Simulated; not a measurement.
# SnH₂ (triplet): trial inputs and their diagnosis at distance Sn1–H2 = 3.786 Å

2 inputs are run for SnH₂ (triplet) as typed; the log has to tell whether the result can be used and what must change.

The runs use an electronic-structure code, Gaussian basis; the settings change from run to run.

19 further runs of the same task are left out: 16 that didn't finish, 3 set aside as unsound or not needed.

## (1) The system

The geometry derives from a PBE0/def2-TZVP stationary point (not a proven minimum). One bond is set to the value named and the two fragments are kept rigid. No spin-orbit coupling is included. Elements past krypton take def2 core potentials.

3 atoms, charge 0, spin multiplicity 3.

Atoms are counted from 1 here; the program's logs count them from 0.

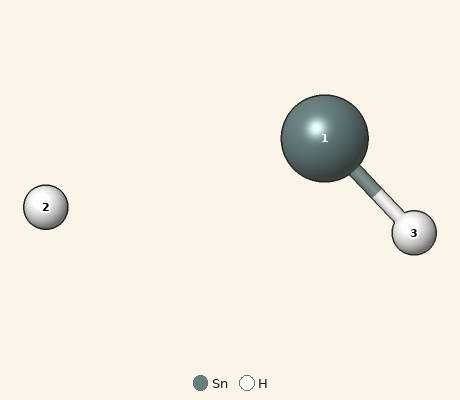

The structure; tin teal, hydrogen white; atoms are numbered from 1 in the order of the file.

## (2) Input 1

Contents of in.yaml:

```yaml
crystal:
  periodic: [false, false, false]
  atoms:
    - {symbol: Sn, position_ang: [0.000000, -0.023080, 0.014949]}
    - {symbol: H, position_ang: [0.000000, 1.879475, -3.258288]}
    - {symbol: H, position_ang: [0.000000, 0.838764, 1.497702]}
basis:
  gaussian: {orbitals: def2-SVP}
correlation: {method: fic_mrcisd_q, electrons: all, active_space: {window: {electrons: 4, orbitals: 4}}}
accuracy: high
magnetization: {spin_polarized: true, initial_magnetization: 2}
```

On the command line:

```bash
> dft run in.yaml --threads 1 --pin off --events-out ev --progress --plain --max-ram 2393MiB
```

The log of the run:

```text
Error: invalid value for `correlation.active_space`: it starts from restricted Hartree–Fock orbitals; set hamiltonian.xc: hf without magnetization.spin_polarized
```

It took 0.03 s on 1 thread of Intel Xeon Platinum 8259CL at 2.50GHz, shared host.

What is wrong: The run was refused. An active space is asked on unrestricted orbitals. To mend it, drop spin_polarized: true.

## (3) Input 2

Contents of in.yaml:

```yaml
crystal:
  periodic: [false, false, false]
  atoms:
    - {symbol: Sn, position_ang: [0.000000, -0.023080, 0.014949]}
    - {symbol: H, position_ang: [0.000000, 1.879475, -3.258288]}
    - {symbol: H, position_ang: [0.000000, 0.838764, 1.497702]}
basis:
  gaussian: {orbitals: def2-SVP}
magnetization: {spin_polarized: false, initial_magnetization: 2}
correlation: {method: fic_mrcisd_q, electrons: outside_noble_gas, active_space: {window: {electrons: 4, orbitals: 4}, places: [1, 2]}}
```

Launched as before.

The log of the run:

```text
Error: invalid value for `correlation.active_space`: name one of window, places and ras
```

Wall time 0.03 s (1 thread of Intel Xeon Platinum 8259CL at 2.50GHz, shared host).

**Diagnosis.** The run was refused. The active space is defined twice. Cure: keep one definition.

## (4) Summary

| input | level | ended | cause | time |
| --- | --- | --- | --- | --- |
| 1 | MRCISD+Q(4,4)/def2-SVP | refused | an active space is asked on unrestricted orbitals | 0.03 s |
| 2 | MRCISD+Q(4,4)/def2-SVP | refused | the active space is defined twice | 0.03 s |

2 refused.
